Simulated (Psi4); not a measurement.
# C2H3BFN (SMILES FB1C=NC1): B3LYP/def2-SVP

What is the vertical singlet–triplet gap of C2H3BFN at B3LYP/def2-SVP? 

Program for the calculation: Psi4 1.11.

2 further runs of the same task are left out: 2 set aside as unsound or not needed. Runs told in other sessions of the task aren't counted.

## Step 1: The molecule

C2H3BFN has 8 atoms, charge 0, and is taken as a singlet. SMILES: `FB1C=NC1`. The coordinates come from a PBE0-D4/def2-TZVP relaxation.

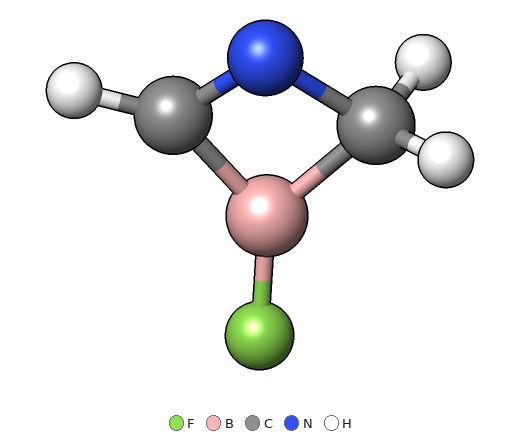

Viewed from a chosen angle; fluorine green, boron pink, carbon grey, nitrogen blue, hydrogen white.

## Step 2: Energy and gradient at B3LYP/def2-SVP

calc.py

```python
import psi4

psi4.set_memory('2200 MB')
psi4.set_num_threads(1)
psi4.core.set_output_file('run.log', False)

geom = psi4.geometry("""
F      0.40288961    -1.90352113     3.62525060
B     -0.04554240    -0.57598852     1.58018899
C      0.60282263     2.13255593     0.65346729
N      0.57428777     1.37685445    -1.66522666
C     -0.57013037    -1.21055856    -1.28936013
H      1.24060520     4.00792014     1.19789739
H      0.48584859    -2.70741062    -2.24159313
H     -2.51635931    -1.22775506    -1.96588209
units bohr
symmetry c1
no_reorient
no_com
""")

psi4.set_options({
    'puream': True,
    'e_convergence': 1e-09,
    'd_convergence': 1e-08,
    'scf_type': 'pk',
    'dft_radial_points': 99,
    'dft_spherical_points': 590,
})

e, wfn = psi4.gradient('b3lyp/def2-SVP', return_wfn=True)
print('gradient / Eh bohr^-1')
print(e.np.round(6))
print(f'energy = {wfn.energy():.10f} Eh')
```

The run is started by

```bash
$ python calc.py
```

run.log:

```text
[...]
  Running in c1 symmetry.
[...]
  Nuclear repulsion =  145.302480544955358
[...]
  Multiplicity = 1
[...]
  Nalpha       = 18
  Nbeta        = 18
[...]
    Number of basis functions: 85
[...]
   @RKS iter   1:  -257.02306960189435   -1.98922e-01   7.89717e-03 DIIS/ADIIS
[...]
   @RKS iter  12:  -257.26403497097471   -6.99174e-12   8.98592e-09 DIIS
[...]
    Orbital Energies [Eh]
    ---------------------
    Doubly Occupied:
       1A    -24.713641     2A    -14.354511     3A    -10.221059
       4A    -10.203065     5A     -6.829695     6A     -1.212398
       7A     -0.952505     8A     -0.687053     9A     -0.583672
      10A     -0.543883    11A     -0.514606    12A     -0.483444
      13A     -0.480599    14A     -0.445279    15A     -0.418230
      16A     -0.326962    17A     -0.322756    18A     -0.264136
[...]
  @RKS Final Energy:  -257.26403497097471
   => Energetics <=
    Nuclear Repulsion Energy =            145.3024805449553583
    One-Electron Energy =                -638.6172250915615223
    Two-Electron Energy =                 263.0516626865324952
    DFT Exchange-Correlation Energy =     -27.0009531109010652
    Empirical Dispersion Energy =           0.0000000000000000
    VV10 Nonlocal Energy =                  0.0000000000000000
    Total Energy =                       -257.2640349709747625
[...]
 Multipole Moments:
 ------------------------------------------------------------------------------------
     Multipole            Electronic (a.u.)      Nuclear  (a.u.)        Total (a.u.)
 ------------------------------------------------------------------------------------
 L = 1.  Multiply by 2.5417464519 to convert [e a0] to [Debye]
 Dipole X            :         -7.0474582            6.8245569           -0.2229012
 Dipole Y            :          4.7353201           -4.7689129           -0.0335928
 Dipole Z            :        -21.8740176           22.0466789            0.1726612
 Magnitude           :                                                    0.2839460
[...]
  -Total Gradient:
     Atom            X                  Y                   Z
    ------   -----------------  -----------------  -----------------
       1       -0.001015421884     0.002987250440    -0.004070541020
       2        0.001421921131    -0.000427789727    -0.002049596784
       3        0.000954341214     0.000269790043    -0.004972882627
       4       -0.001542074208    -0.001185121841     0.009796169800
       5       -0.001169335737    -0.000834162940    -0.001812738926
       6       -0.002145778918    -0.006627331743    -0.002461660648
       7       -0.002893604217     0.005171377270     0.003196089753
       8        0.006391499621     0.000649359677     0.002388658615
[...]
```

On the terminal:

```text
gradient / Eh bohr^-1
[[-0.001015  0.002987 -0.004071]
 [ 0.001422 -0.000428 -0.00205 ]
 [ 0.000954  0.00027  -0.004973]
 [-0.001542 -0.001185  0.009796]
 [-0.001169 -0.000834 -0.001813]
 [-0.002146 -0.006627 -0.002462]
 [-0.002894  0.005171  0.003196]
 [ 0.006391  0.000649  0.002389]]
energy = -257.2640349710 Eh
```

Wall time 29 s (1 thread of Intel Xeon Platinum 8259CL at 2.50GHz (Skylake/Cascade Lake), shared host); peak memory 1.2 GiB.

## Step 3: The triplet at the same level

c2h3bfn.xyz

```xyz
8
C2H3BFN
F      0.213200    -1.007300     1.918400
B     -0.024100    -0.304800     0.836200
C      0.319000     1.128500     0.345800
N      0.303900     0.728600    -0.881200
C     -0.301700    -0.640600    -0.682300
H      0.656500     2.120900     0.633900
H      0.257100    -1.432700    -1.186200
H     -1.331600    -0.649700    -1.040300
```

run.py

```python
import psi4

psi4.set_memory(2200000000)
psi4.set_num_threads(1)
psi4.core.set_output_file('run.log', False)

with open('c2h3bfn.xyz') as f:
    atoms = ''.join(f.readlines()[2:])
m = psi4.geometry('0 3\n' + atoms + 'symmetry c1')

options = {'reference': 'uks', 'puream': True, 'e_convergence': 1e-09, 'd_convergence': 1e-08, 'scf_type': 'pk', 'dft_radial_points': 99, 'dft_spherical_points': 590, 'maxiter': 100}
psi4.set_options(options)

energy_value = psi4.gradient("b3lyp/def2-SVP", molecule=m)
print('gradient / Eh bohr^-1')
print(energy_value.np.round(6))
```

The run is started by

```bash
$ python run.py
```

run.log:

```text
[...]
  Running in c1 symmetry.
[...]
  Nuclear repulsion =  145.302480494240513
[...]
  Multiplicity = 3
[...]
  Nalpha       = 19
  Nbeta        = 17
[...]
    Number of basis functions: 85
[...]
   @UKS iter   1:  -256.91064473326179   -8.64971e-02   8.04774e-03 DIIS/ADIIS
[...]
   @UKS iter  17:  -257.15576013568688   -2.33058e-12   3.98166e-09 DIIS
[...]
   @S^2 Observed:                2.005436469E+00
[...]
    Orbital Energies [Eh]
    ---------------------
    Alpha Occupied:
       1A    -24.693819     2A    -14.390768     3A    -10.225438
       4A    -10.211487     5A     -6.813541     6A     -1.194682
       7A     -0.977471     8A     -0.701366     9A     -0.601921
      10A     -0.540105    11A     -0.530886    12A     -0.483785
      13A     -0.472899    14A     -0.449177    15A     -0.433565
      16A     -0.353106    17A     -0.333681    18A     -0.321837
      19A     -0.155351
    Alpha Virtual:
      20A      0.016333    21A      0.067327    22A      0.101334
      23A      0.106117    24A      0.112867    25A      0.135702
[...]
  @UKS Final Energy:  -257.15576013568688
   => Energetics <=
    Nuclear Repulsion Energy =            145.3024804942405126
    One-Electron Energy =                -638.5268382450119589
    Two-Electron Energy =                 263.0691845115567844
    DFT Exchange-Correlation Energy =     -27.0005868964722211
    Empirical Dispersion Energy =           0.0000000000000000
    VV10 Nonlocal Energy =                  0.0000000000000000
    Total Energy =                       -257.1557601356868759
  UHF NO Occupations:
  HONO-2 :   17  A 1.9987137
  HONO-1 :   18  A 1.0000000
[...]
 Multipole Moments:
 ------------------------------------------------------------------------------------
     Multipole            Electronic (a.u.)      Nuclear  (a.u.)        Total (a.u.)
 ------------------------------------------------------------------------------------
 L = 1.  Multiply by 2.5417464519 to convert [e a0] to [Debye]
 Dipole X            :          0.4797804           -0.6714293           -0.1916489
 Dipole Y            :         -1.2647786            1.3570595            0.0922809
 Dipole Z            :          3.9676866           -4.4530754           -0.4853888
 Magnitude           :                                                    0.5299503
[...]
  -Total Gradient:
     Atom            X                  Y                   Z
    ------   -----------------  -----------------  -----------------
       1        0.006493621803     0.008943175971    -0.017855266048
       2       -0.010970269463    -0.029857033390     0.020070731319
       3       -0.025259951834    -0.034731912873    -0.059481616164
       4        0.025206746019     0.040883486750     0.033066246051
       5       -0.002489252942     0.014138894517     0.030322656752
       6        0.002842698527    -0.004983070301    -0.009374342201
       7       -0.003895026280     0.003564110553     0.003096263103
       8        0.008072934580     0.002045771953     0.000168804932
[...]
```

On the terminal:

```text
gradient / Eh bohr^-1
[[ 0.006494  0.008943 -0.017855]
 [-0.01097  -0.029857  0.020071]
 [-0.02526  -0.034732 -0.059482]
 [ 0.025207  0.040883  0.033066]
 [-0.002489  0.014139  0.030323]
 [ 0.002843 -0.004983 -0.009374]
 [-0.003895  0.003564  0.003096]
 [ 0.008073  0.002046  0.000169]]
```

It took 53 s on 1 thread of Intel Xeon Platinum 8259CL at 2.50GHz (Skylake/Cascade Lake), shared host; peak memory 1.2 GiB.

## Step 4: Results

At B3LYP/def2-SVP:

| quantity | value |
| --- | --- |
| singlet: total energy | -257.26403 Eh |
| singlet: dipole moment | 0.72 D |
| singlet: HOMO energy | -7.19 eV |
| singlet: LUMO energy | -1.85 eV |
| singlet: HOMO–LUMO gap | 5.34 eV |
| singlet: largest force on an atom | 0.514 eV/Å |
| triplet: total energy | -257.15576 Eh |
| triplet: dipole moment | 1.35 D |
| triplet: HOMO energy (highest over α and β) | -4.23 eV |
| triplet: ⟨S²⟩ | 2.005 |
| triplet: largest force on an atom | 3.773 eV/Å |
| vertical energy of the triplet above the singlet | 2.946 eV |

At this shape the triplet lies 2.95 eV (284 kJ/mol) above the singlet. The largest force (singlet) is 0.51 eV/Å: the shape isn't a stationary point for this species at this level.
